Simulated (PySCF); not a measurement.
# OsF₆−: ligand-field states

Wanted: ligand-field states for OsF₆−.

Programs: PySCF 2.14.0, with routines of our own; each step states its level. All values are computed. Atoms count from 0.

### Step 1. The starting structure

7 atoms, charge -1, states of the metal's open shell are computed; geometry from: model start, shaken.

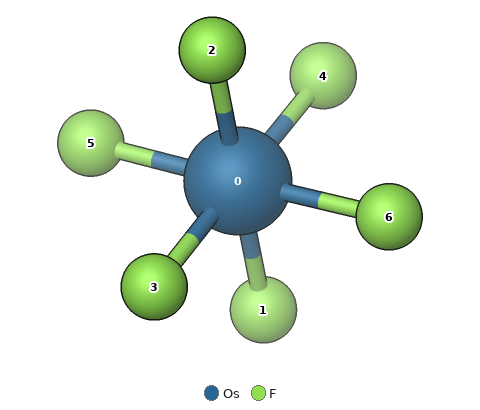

The starting geometry (osmium blue, fluorine green); sticks join atoms by distance alone.

### Step 2. Relaxing the molecule at PBE0-D3(BJ)/def2-TZVP

Job settings and geometry (Å):

```
{"job": {"xc": "PBE0", "basis": "def2-TZVP", "d3": "d3bj", "grid": 1, "maxiter": 45, "kind": "geom"}, "charge": -1, "metal": "Os", "open_shell": "d3"}
Os     0.000020     0.004480    -0.004110
F     -0.013360    -0.006820     1.860130
F      0.000900     0.020100    -1.882380
F      1.865690     0.007350     0.005350
F     -1.873420    -0.013960    -0.000440
F      0.010430     1.854840    -0.006860
F     -0.028520    -1.894340    -0.027630
```

The run is started by

```
$ OMP_NUM_THREADS=1 python lf_run.py task.json out
```

One launch serves the whole session: the jobs run in the order shown.

Output:

```text
step   0  E = -689.68535349  max force = 0.024942
step   1  E = -689.68636380  max force = 0.007257
step   2  E = -689.68674400  max force = 0.004206
step   3  E = -689.68682986  max force = 0.003115
step   4  E = -689.68692093  max force = 0.000681
step   5  E = -689.68692278  max force = 0.000122
optimisation converged
```

Run time: 5.3 min. Hardware: 1 thread of Arm Neoverse N1, shared host; peak memory 0.92 GiB.

The steps of the relaxation:

| step | energy from step 0 (eV) | largest force component (eV/Å) |
| --- | --- | --- |
| 0 | 0.0000 | 1.2826 |
| 1 | -0.0275 | 0.3732 |
| 2 | -0.0378 | 0.2163 |
| 3 | -0.0402 | 0.1602 |
| 4 | -0.0427 | 0.0350 |
| 5 | -0.0427 | 0.0063 |

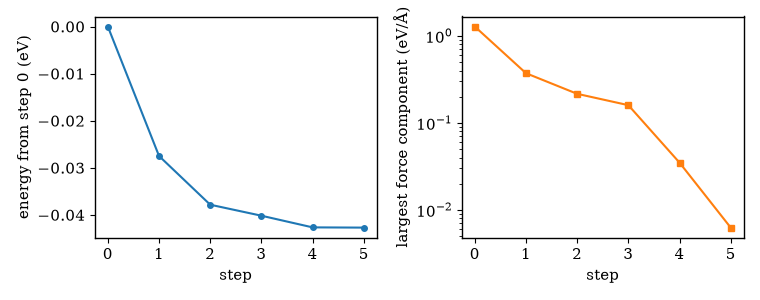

Energy and force, step by step.

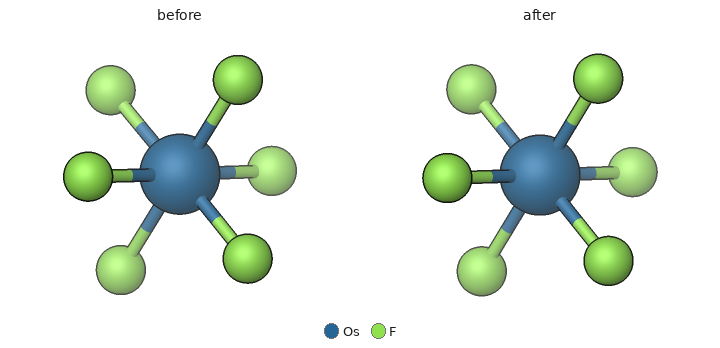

Before and after, at one scale.

Distances of close pairs at the start and the end, largest changes first:

| bond | before (Å) | after (Å) | change (Å) |
| --- | --- | --- | --- |
| Os0–F5 | 1.850 | 1.887 | +0.037 |
| Os0–F1 | 1.864 | 1.887 | +0.023 |
| Os0–F3 | 1.866 | 1.887 | +0.021 |
| Os0–F4 | 1.874 | 1.887 | +0.013 |
| Os0–F6 | 1.899 | 1.887 | -0.013 |
| Os0–F2 | 1.878 | 1.887 | +0.009 |

The end geometry stands in the next job.

| at the end point | value |
| --- | --- |
| point group (found at 0.08 Å tolerance) | Oh |
| rotational constants (GHz, main isotopes) | 1.869, 1.868, 1.867 |
| ⟨S²⟩ | 3.759 |

### Step 3. Ligand-field states: state-averaged CASSCF in dichloromethane

Job settings and geometry (Å):

```
{"job": {"kind": "lf", "basis": {"metal": "x2c-TZVPall", "ligand": "x2c-SVPall"}, "nevpt": true, "solvent": "dichloromethane"}, "charge": -1, "metal": "Os", "open_shell": "d3"}
Os     0.000000     0.000000     0.000000
F     -0.000000    -0.000000     1.886888
F      0.000000     0.000000    -1.886888
F      1.886888    -0.000000     0.000000
F     -1.886888     0.000000    -0.000000
F      0.000000     1.886888     0.000000
F     -0.000000    -1.886888    -0.000000
```

With the program's defaults for keys left out, this is: state-averaged CASSCF of the metal d shell, SC-NEVPT2 on the averaged canonical orbitals, state-interaction spin-orbit coupling.

Output:

```text
basis functions 165, electrons 131, active (3e, 5o)
stage 1: DIIS on the effective Fock matrix, level shift 0.30
cycle   1  E = -17846.4778753081  dE = -1.785e+04  max|g| = 1.568e+00
cycle   2  E = -17846.1130986355  dE =  3.648e-01  max|g| = 1.129e+00
cycle   3  E = -17848.3763981413  dE = -2.263e+00  max|g| = 6.803e-01
cycle   4  E = -17848.9084287660  dE = -5.320e-01  max|g| = 4.213e-01
cycle   5  E = -17849.0184145875  dE = -1.100e-01  max|g| = 2.559e-01
cycle   6  E = -17849.0886067783  dE = -7.019e-02  max|g| = 6.686e-02
cycle   7  E = -17849.0948495966  dE = -6.243e-03  max|g| = 3.058e-02
cycle   8  E = -17849.0960100386  dE = -1.160e-03  max|g| = 1.245e-02
cycle   9  E = -17849.0962173603  dE = -2.073e-04  max|g| = 6.378e-03
cycle  10  E = -17849.0962400804  dE = -2.272e-05  max|g| = 3.495e-03
cycle  11  E = -17849.0962516978  dE = -1.162e-05  max|g| = 1.873e-03
cycle  12  E = -17849.0962540709  dE = -2.373e-06  max|g| = 1.203e-03
cycle  13  E = -17849.0962548946  dE = -8.237e-07  max|g| = 7.279e-04
cycle  14  E = -17849.0962552889  dE = -3.944e-07  max|g| = 3.946e-04
cycle  15  E = -17849.0962553688  dE = -7.982e-08  max|g| = 2.554e-04
cycle  16  E = -17849.0962554108  dE = -4.198e-08  max|g| = 1.501e-04
cycle  17  E = -17849.0962554247  dE = -1.395e-08  max|g| = 8.684e-05
cycle  18  E = -17849.0962554297  dE = -4.980e-09  max|g| = 5.668e-05
cycle  19  E = -17849.0962554315  dE = -1.783e-09  max|g| = 3.361e-05
cycle  20  E = -17849.0962554321  dE = -6.621e-10  max|g| = 2.103e-05
cycle  21  E = -17849.0962554324  dE = -2.474e-10  max|g| = 1.280e-05
cycle  22  E = -17849.0962554324  dE = -7.276e-11  max|g| = 7.767e-06
converged average energy = -17849.0962554324

 mult deg   label        CASSCF/cm-1   NEVPT2/cm-1
   4   1   4A2g                0.0           0.0
   2   2   2Eg             13670.6       12207.8
   2   3   2T1g            14614.9       12588.7
   2   3   2T2g            22697.0       19562.2
   4   3   4T2g            40597.3       42209.3
   4   3   4T1g            48857.6       47985.9
   2   1   2A1g            51296.6       51736.7
   2   3   2T2g            53011.9       52655.7
   2   3   2T1g            53778.5       53519.8
   2   2   2Eg             55564.3       54855.8
   2   3   2T1g            59051.2       56779.6
   2   3   2T2g            63044.9       59708.3
   2   1   2A2g            66233.1       61525.5
   2   2   2Eg             76007.2       69719.6
   4   3   4T1g            82849.0       85503.2
   2   3   2T1g            92890.1       94208.8
   2   3   2T2g            94597.4       94354.2
   2   3   2T1g            99349.6       97517.2
   2   3   2T2g           114430.8      107343.7
   2   2   2Eg            136914.1      137308.3

spin-orbit levels / cm-1
      0.00  x4  4A2g 0.92 2T2g 0.05
  11229.62  x4  2T1g 0.42 2Eg 0.36 2T2g 0.16
  12777.91  x4  2Eg 0.54 2T1g 0.43
  13652.53  x2  2T1g 0.97
  21166.27  x2  2T2g 0.96
  22882.92  x4  2T2g 0.75 2T1g 0.12 2Eg 0.07
  41787.23  x2  4T2g 0.95
  42385.38  x4  4T2g 0.84 4T1g 0.09
  43107.08  x4  4T2g 0.78 4T1g 0.14
  44112.31  x2  4T2g 0.85 4T1g 0.10 2T1g 0.05
  47533.65  x2  4T1g 0.68 2A1g 0.19 4T2g 0.08
  48986.11  x4  4T1g 0.70 2T2g 0.09 2T1g 0.08
  49595.76  x2  4T1g 0.74 2T2g 0.17 2T2g 0.05
  50716.11  x4  4T1g 0.80 4T2g 0.14 2Eg 0.03
  52689.63  x2  2T1g 0.60 2A1g 0.18 2T1g 0.08
  53245.62  x4  2T2g 0.56 2Eg 0.14 4T1g 0.14
  53654.20  x2  2T2g 0.72 4T1g 0.20 2T2g 0.04
  55254.60  x2  2A1g 0.57 2T1g 0.27 4T1g 0.14
  56226.66  x4  2T1g 0.87 4T1g 0.05 2T2g 0.03
  57893.04  x4  2Eg 0.74 2T1g 0.11 2T2g 0.08
```

Wall time 41 s (1 thread of Arm Neoverse N1, shared host); peak memory 0.57 GiB.

Warnings kept with the result: strongly covalent, metal-shell active space is small for this complex.

From this job:

| quantity | value |
| --- | --- |
| spin-orbit constant ζ | 3716 cm⁻¹ |

Powder susceptibility:

| T (K) | χT (cm³ K/mol) | μ(eff) |
| --- | --- | --- |
| 2 | 1.414 | 3.36 |
| 5 | 1.414 | 3.36 |
| 10 | 1.414 | 3.36 |
| 20 | 1.415 | 3.36 |
| 30 | 1.415 | 3.36 |
| 50 | 1.415 | 3.37 |
| 75 | 1.416 | 3.37 |
| 100 | 1.417 | 3.37 |
| 150 | 1.419 | 3.37 |
| 200 | 1.420 | 3.37 |
| 250 | 1.422 | 3.37 |
| 300 | 1.423 | 3.37 |

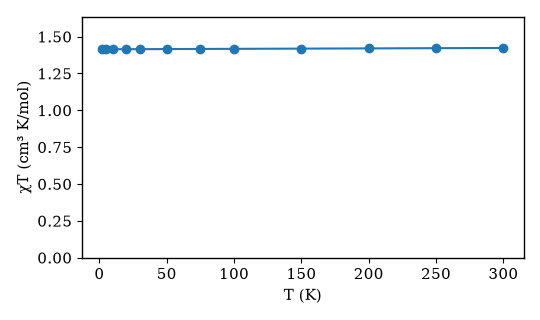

χT against temperature.

The fields below are evaluated on a grid from the run's orbitals.

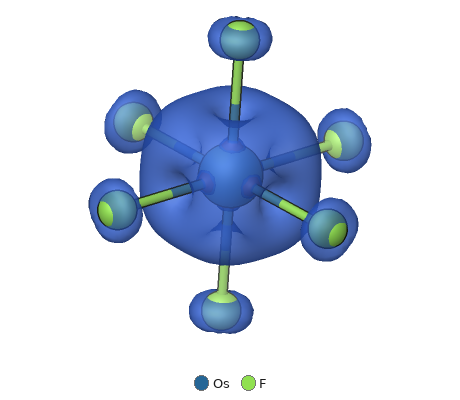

Spin density at ±0.1 e/Å³ (alpha excess blue, beta excess red).

In these pictures sticks join atoms by distance alone, so bonds to metals can be missing or extra.

### Step 4. Ligand-field states: state-averaged CASSCF (basis x2c-TZVPall) in dichloromethane

Job settings and geometry (Å):

```
{"job": {"kind": "lf", "basis": "x2c-TZVPall", "nevpt": true, "solvent": "dichloromethane"}, "charge": -1, "metal": "Os", "open_shell": "d3"}
Os     0.000000     0.000000     0.000000
F     -0.000000    -0.000000     1.886888
F      0.000000     0.000000    -1.886888
F      1.886888    -0.000000     0.000000
F     -1.886888     0.000000    -0.000000
F      0.000000     1.886888     0.000000
F     -0.000000    -1.886888    -0.000000
```

With the program's defaults for keys left out, this is: state-averaged CASSCF of the metal d shell, SC-NEVPT2 on the averaged canonical orbitals, state-interaction spin-orbit coupling.

Output:

```text
basis functions 267, electrons 131, active (3e, 5o)
stage 1: DIIS on the effective Fock matrix, level shift 0.30
cycle   1  E = -17847.2601860439  dE = -1.785e+04  max|g| = 1.491e+00
cycle   2  E = -17846.8957205200  dE =  3.645e-01  max|g| = 1.151e+00
cycle   3  E = -17849.1434222294  dE = -2.248e+00  max|g| = 6.805e-01
cycle   4  E = -17849.7199189162  dE = -5.765e-01  max|g| = 3.841e-01
cycle   5  E = -17849.8016358053  dE = -8.172e-02  max|g| = 2.358e-01
cycle   6  E = -17849.8481020232  dE = -4.647e-02  max|g| = 4.350e-02
cycle   7  E = -17849.8514352653  dE = -3.333e-03  max|g| = 3.291e-02
cycle   8  E = -17849.8525486994  dE = -1.113e-03  max|g| = 1.142e-02
cycle   9  E = -17849.8526859823  dE = -1.373e-04  max|g| = 6.464e-03
cycle  10  E = -17849.8527039976  dE = -1.802e-05  max|g| = 2.139e-03
cycle  11  E = -17849.8527095821  dE = -5.585e-06  max|g| = 1.407e-03
cycle  12  E = -17849.8527114006  dE = -1.819e-06  max|g| = 8.143e-04
cycle  13  E = -17849.8527118899  dE = -4.892e-07  max|g| = 5.461e-04
cycle  14  E = -17849.8527121270  dE = -2.372e-07  max|g| = 2.805e-04
cycle  15  E = -17849.8527121878  dE = -6.072e-08  max|g| = 1.794e-04
cycle  16  E = -17849.8527122104  dE = -2.268e-08  max|g| = 1.119e-04
cycle  17  E = -17849.8527122180  dE = -7.614e-09  max|g| = 5.405e-05
cycle  18  E = -17849.8527122207  dE = -2.667e-09  max|g| = 3.003e-05
cycle  19  E = -17849.8527122217  dE = -9.386e-10  max|g| = 2.375e-05
cycle  20  E = -17849.8527122220  dE = -3.201e-10  max|g| = 1.492e-05
cycle  21  E = -17849.8527122221  dE = -1.237e-10  max|g| = 9.083e-06
converged average energy = -17849.8527122221

 mult deg   label        CASSCF/cm-1   NEVPT2/cm-1
   4   1   4A2g                0.0           0.0
   2   2   2Eg             13688.1       12145.8
   2   3   2T1g            14656.9       12518.1
   2   3   2T2g            22742.3       19437.2
   4   3   4T2g            40425.8       41287.1
   4   3   4T1g            48646.6       46866.1
   2   1   2A1g            51183.4       50824.9
   2   3   2T2g            52835.8       51624.2
   2   3   2T1g            53610.6       52502.7
   2   2   2Eg             55443.3       53883.2
   2   3   2T1g            58841.9       55587.9
   2   3   2T2g            62856.8       58520.1
   2   1   2A2g            66037.2       60255.2
   2   2   2Eg             75839.2       68441.1
   4   3   4T1g            82588.8       83750.2
   2   3   2T2g            94192.2       92296.4
   2   3   2T1g            92597.3       92322.6
   2   3   2T1g            98969.4       95412.3
   2   3   2T2g           113875.0      104730.1
   2   2   2Eg            136406.9      134379.6

spin-orbit levels / cm-1
      0.00  x4  4A2g 0.92 2T2g 0.05
  11149.12  x4  2T1g 0.42 2Eg 0.35 2T2g 0.16
  12717.79  x4  2Eg 0.54 2T1g 0.43
  13589.33  x2  2T1g 0.97
  21040.12  x2  2T2g 0.96
  22785.36  x4  2T2g 0.75 2T1g 0.12 2Eg 0.07
  40876.19  x2  4T2g 0.95
  41468.58  x4  4T2g 0.83 4T1g 0.09
  42173.97  x4  4T2g 0.78 4T1g 0.15
  43188.34  x2  4T2g 0.83 4T1g 0.11 2T1g 0.05
  46483.89  x2  4T1g 0.68 2A1g 0.18 4T2g 0.09
  47911.67  x4  4T1g 0.69 2T2g 0.09 2T1g 0.08
  48521.16  x2  4T1g 0.74 2T2g 0.17 2T2g 0.05
  49654.33  x4  4T1g 0.79 4T2g 0.15 2Eg 0.03
  51689.88  x2  2T1g 0.61 2A1g 0.17 2T1g 0.08
  52224.64  x4  2T2g 0.56 2Eg 0.14 4T1g 0.14
  52622.03  x2  2T2g 0.72 4T1g 0.19 2T2g 0.04
  54313.41  x2  2A1g 0.58 2T1g 0.26 4T1g 0.13
  55230.02  x4  2T1g 0.86 4T1g 0.05 2T2g 0.03
  56916.83  x4  2Eg 0.73 2T1g 0.13 2T2g 0.07
```

It took 85 s on 1 thread of Arm Neoverse N1, shared host; peak memory 0.93 GiB.

Warnings kept with the result: strongly covalent, metal-shell active space is small for this complex.

From this job:

| quantity | value |
| --- | --- |
| spin-orbit constant ζ | 3711 cm⁻¹ |

Powder susceptibility:

| T (K) | χT (cm³ K/mol) | μ(eff) |
| --- | --- | --- |
| 2 | 1.406 | 3.35 |
| 20 | 1.406 | 3.35 |
| 100 | 1.409 | 3.36 |
| 300 | 1.415 | 3.36 |

### Step 5. Ligand-field states: state-averaged CASSCF (avg hs) in dichloromethane

Job settings and geometry (Å):

```
{"job": {"kind": "lf", "basis": {"metal": "x2c-TZVPall", "ligand": "x2c-SVPall"}, "nevpt": true, "solvent": "dichloromethane", "avg": "hs"}, "charge": -1, "metal": "Os", "open_shell": "d3"}
Os     0.000000     0.000000     0.000000
F     -0.000000    -0.000000     1.886888
F      0.000000     0.000000    -1.886888
F      1.886888    -0.000000     0.000000
F     -1.886888     0.000000    -0.000000
F      0.000000     1.886888     0.000000
F     -0.000000    -1.886888    -0.000000
```

Level: state-averaged CASSCF of the metal d shell, SC-NEVPT2 on the averaged canonical orbitals, state-interaction spin-orbit coupling.

Output:

```text
basis functions 165, electrons 131, active (3e, 5o)
stage 1: DIIS on the effective Fock matrix, level shift 0.30
cycle   1  E = -17846.5121070818  dE = -1.785e+04  max|g| = 1.568e+00
cycle   2  E = -17846.2760500532  dE =  2.361e-01  max|g| = 1.134e+00
cycle   3  E = -17848.5457727206  dE = -2.270e+00  max|g| = 6.418e-01
cycle   4  E = -17848.9029097799  dE = -3.571e-01  max|g| = 5.189e-01
cycle   5  E = -17849.0355781429  dE = -1.327e-01  max|g| = 3.324e-01
cycle   6  E = -17849.1312066392  dE = -9.563e-02  max|g| = 9.819e-02
cycle   7  E = -17849.1415799161  dE = -1.037e-02  max|g| = 2.845e-02
cycle   8  E = -17849.1429976443  dE = -1.418e-03  max|g| = 1.683e-02
cycle   9  E = -17849.1433989113  dE = -4.013e-04  max|g| = 6.964e-03
cycle  10  E = -17849.1434357717  dE = -3.686e-05  max|g| = 6.318e-03
cycle  11  E = -17849.1434655129  dE = -2.974e-05  max|g| = 3.337e-03
cycle  12  E = -17849.1434731876  dE = -7.675e-06  max|g| = 2.121e-03
cycle  13  E = -17849.1434757260  dE = -2.538e-06  max|g| = 1.401e-03
cycle  14  E = -17849.1434771316  dE = -1.406e-06  max|g| = 6.930e-04
cycle  15  E = -17849.1434773514  dE = -2.198e-07  max|g| = 5.098e-04
cycle  16  E = -17849.1434775274  dE = -1.760e-07  max|g| = 3.337e-04
cycle  17  E = -17849.1434775922  dE = -6.476e-08  max|g| = 2.286e-04
cycle  18  E = -17849.1434776190  dE = -2.683e-08  max|g| = 1.502e-04
cycle  19  E = -17849.1434776303  dE = -1.130e-08  max|g| = 9.977e-05
cycle  20  E = -17849.1434776353  dE = -4.951e-09  max|g| = 6.588e-05
cycle  21  E = -17849.1434776374  dE = -2.172e-09  max|g| = 4.340e-05
cycle  22  E = -17849.1434776384  dE = -9.168e-10  max|g| = 2.861e-05
cycle  23  E = -17849.1434776388  dE = -4.256e-10  max|g| = 1.887e-05
cycle  24  E = -17849.1434776390  dE = -1.819e-10  max|g| = 1.244e-05
cycle  25  E = -17849.1434776390  dE = -6.912e-11  max|g| = 8.235e-06
converged average energy = -17849.1434776390

 mult deg   label        CASSCF/cm-1   NEVPT2/cm-1
   4   1   4A2g                0.0           0.0
   2   2   2Eg             13984.2       12333.9
   2   3   2T1g            14880.7       12743.3
   2   3   2T2g            23131.0       19785.0
   4   3   4T2g            40705.9       42358.2
   4   3   4T1g            49016.3       48198.6
   2   1   2A1g            51627.1       51980.7
   2   3   2T2g            53339.7       52876.2
   2   3   2T1g            54157.8       53768.7
   2   2   2Eg             55958.8       55129.3
   2   3   2T1g            59413.3       57060.7
   2   3   2T2g            63539.7       60016.4
   2   1   2A2g            66647.1       61934.5
   2   2   2Eg             76684.0       70188.6
   4   3   4T1g            83161.9       85757.7
   2   3   2T1g            93353.0       94525.7
   2   3   2T2g            95026.2       94671.0
   2   3   2T1g            99849.1       97871.3
   2   3   2T2g           115001.2      107825.2
   2   2   2Eg            137557.5      137680.7

spin-orbit levels / cm-1
      0.00  x4  4A2g 0.92 2T2g 0.05
  11352.60  x4  2T1g 0.41 2Eg 0.36 2T2g 0.16
  12921.66  x4  2Eg 0.54 2T1g 0.44
  13830.72  x2  2T1g 0.97
  21426.83  x2  2T2g 0.96
  23164.79  x4  2T2g 0.75 2T1g 0.12 2Eg 0.07
  41935.37  x2  4T2g 0.95
  42537.98  x4  4T2g 0.83 4T1g 0.09
  43267.51  x4  4T2g 0.78 4T1g 0.14
  44291.37  x2  4T2g 0.84 4T1g 0.10 2T1g 0.05
  47742.67  x2  4T1g 0.68 2A1g 0.19 4T2g 0.08
  49214.34  x4  4T1g 0.69 2T2g 0.09 2T1g 0.08
  49825.23  x2  4T1g 0.74 2T2g 0.17 2T2g 0.05
  50982.75  x4  4T1g 0.79 4T2g 0.15 2Eg 0.03
  52929.00  x2  2T1g 0.61 2A1g 0.17 2T1g 0.08
  53502.16  x4  2T2g 0.56 4T1g 0.14 2Eg 0.14
  53912.92  x2  2T2g 0.72 4T1g 0.20 2T2g 0.04
  55559.78  x2  2A1g 0.57 2T1g 0.26 4T1g 0.14
  56528.85  x4  2T1g 0.87 4T1g 0.05 2T2g 0.03
  58224.16  x4  2Eg 0.74 2T1g 0.10 2T2g 0.08
```

Wall time 36 s (1 thread of Arm Neoverse N1, shared host); peak memory 0.61 GiB.

Warnings kept with the result: strongly covalent, metal-shell active space is small for this complex.

From this job:

| quantity | value |
| --- | --- |
| spin-orbit constant ζ | 3761 cm⁻¹ |

Powder susceptibility:

| T (K) | χT (cm³ K/mol) | μ(eff) |
| --- | --- | --- |
| 2 | 1.405 | 3.35 |
| 20 | 1.405 | 3.35 |
| 100 | 1.408 | 3.35 |
| 300 | 1.414 | 3.36 |

### Step 6. The runs side by side

From the NEVPT2 states (cm⁻¹; the spread is that of the fitted one-electron ligand-field levels):

| step | setting | ground state | next state | orbital spread | Racah B | ζ | μ(eff), 300 K |
| --- | --- | --- | --- | --- | --- | --- | --- |
| 3 | as given | 4A2g | 2Eg at 12208 | 41460 | 599 | 3716 | 3.37 |
| 4 | basis x2c-TZVPall | 4A2g | 2Eg at 12146 | 40613 | 584 | 3711 | 3.36 |
| 5 | avg hs | 4A2g | 2Eg at 12334 | 41550 | 609 | 3761 | 3.36 |

### Step 7. Results

| quantity | value |
| --- | --- |
| point group | Oh |
| rotational constants (main isotopes) | 1.87, 1.87, 1.87 GHz |
| spin-orbit constant ζ (step 3, state-averaged CASSCF in dichloromethane) | 3716 cm⁻¹ |
| ground multiplicity, μ(eff) at 300 K (step 3, 6 donors at 1.89 Å) | 4, 3.37 μB |
| ground multiplicity, μ(eff) at 300 K (step 4, 6 donors at 1.89 Å) | 4, 3.36 μB |
| ground multiplicity, μ(eff) at 300 K (step 5, 6 donors at 1.89 Å) | 4, 3.36 μB |

**Reading.** Relaxing lowered the energy by 0.043 eV in 5 steps; the close pair that moved most is Os0–F5, from 1.850 to 1.887 Å. No frequency check was run at this level, so the end point may be a saddle. In step 3, χT goes from 1.41 at 2 K to 1.42 cm³ K/mol at 300 K: nearly flat, so one level governs the whole range. The bonding is strongly covalent, and an active space of the metal's shell alone is small for it, so these values are rough.
